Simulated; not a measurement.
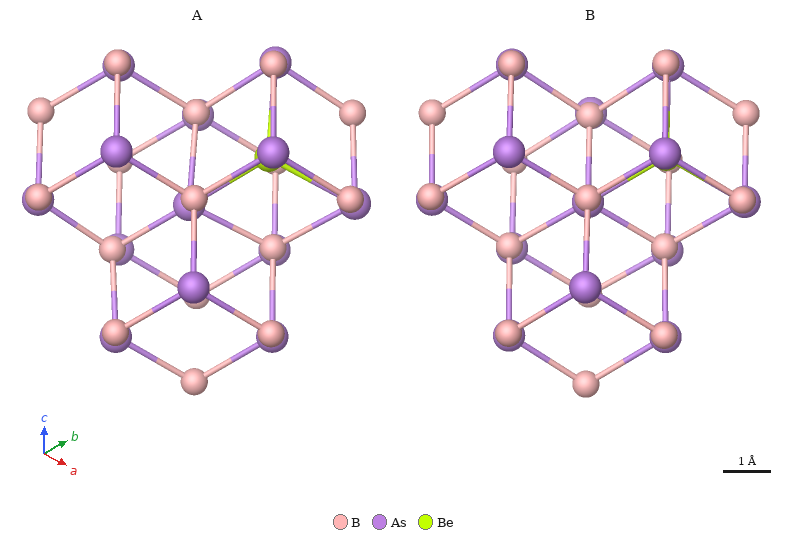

Two geometries of a defect cell of composition B$_{32}$As$_{32}$Be (cell charge +1), drawn at one scale. One is the start of a relaxation, the other its converged end. A ball-and-stick model of the atoms within 4.2 Å of the atom that moves most (axes of the cell of the calculation (origin shifted)), seen from a free direction.

Level of theory: DFT, PBEsol, PAW, plane waves. Settings: plane-wave cutoff 420 eV; k-point mesh 1 × 1 × 1; mesh shifted by (0.25, 0.25, 0.25); collinear spin; atoms relaxed in a fixed cell; force threshold 0.03 eV/Å; at most 80 steps.

> Which geometry has the lower energy?

Structure A is the relaxed one. The atoms of the start lie slightly off their symmetric places, so part of the fall in energy undoes that. After 6 geometry steps the energy has fallen by 1.343 eV per cell of the calculation. Largest force component: 1.8 eV/Å at the start, 0.016 eV/Å at the end. An As atom moves most: 0.16 Å along [−3 −2 −3]. By element the largest moves are As 0.16 Å, B 0.13 Å, Be 0.10 Å. The cell doesn't change. Near-neighbour distances that change, for instance: As–Be 2.072 → 2.213 Å, As–B 2.012 → 2.128 Å, As–Be 2.091 → 2.195 Å, As–B 2.029 → 2.120 Å. Among the angles between lasting bonds that change: As–B–As 113.5° → 107.3°, B–As–Be 70.8° → 65.7°, As–Be–As 108.4° → 113.5°.

Limits of the set-up: the cell is charged, on a uniform background, and energies carry no finite-size correction.

Run time: the PBEsol relaxation behind this (65 atoms in its input) took 10 s of wall time on one NVIDIA GB300 GPU, with 8 threads of Arm Neoverse V2. The command was `dft run in.yaml --threads 8 --pin off --max-ram 118750MiB --runs-dir r --events-out ev --progress --plain --backend cuda --devices 0,`. The host was shared, and the program was a development build.
